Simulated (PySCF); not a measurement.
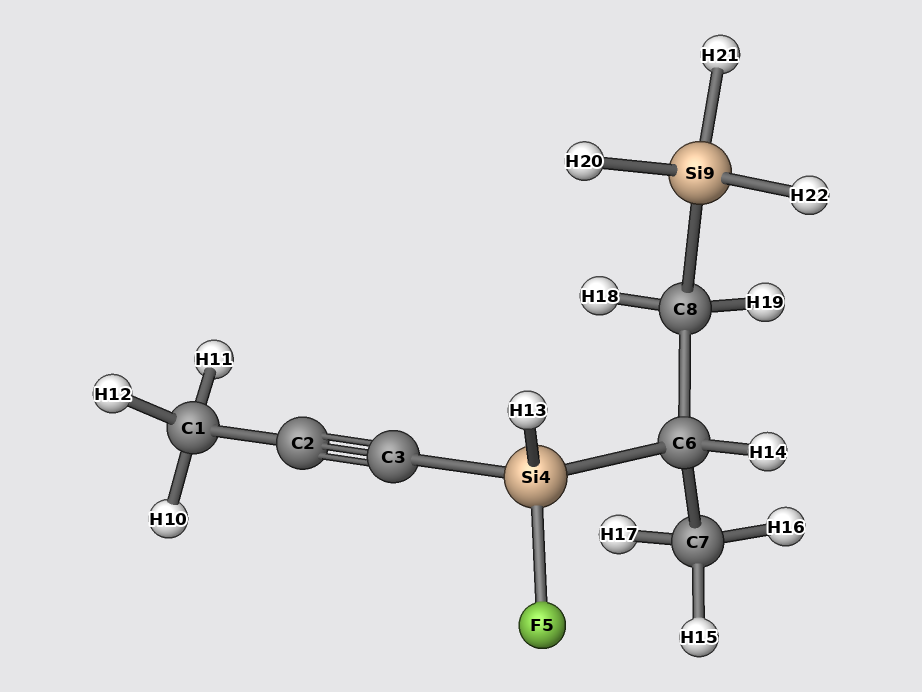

The questions are on isotropic NMR shieldings of the Si atoms. The geometry was computed by an optimisation with GFN2-xTB. No frequency run is at hand to confirm it as a minimum. Method: GIAO PBE0/pcSseg-1 NMR shielding, non-relativistic, gas phase (PySCF 2.14.0).

List the isotropic NMR shieldings of the Si atoms.

```tsv
atom	σ (ppm)
Si4	360.5
Si9	423.0
```

The geometry is semi-empirical. Around Si such bond lengths and angles can be off by a tenth of an ångström or more and by several degrees, and values that hang on the shape move with them.

Cost: the PBE0/pcSseg-1 NMR shielding run behind this (22 atoms in its input) needed 94 s (wall time) on one thread of Arm Neoverse N1, with a peak memory of 1.1 GiB. The host was shared with other jobs.
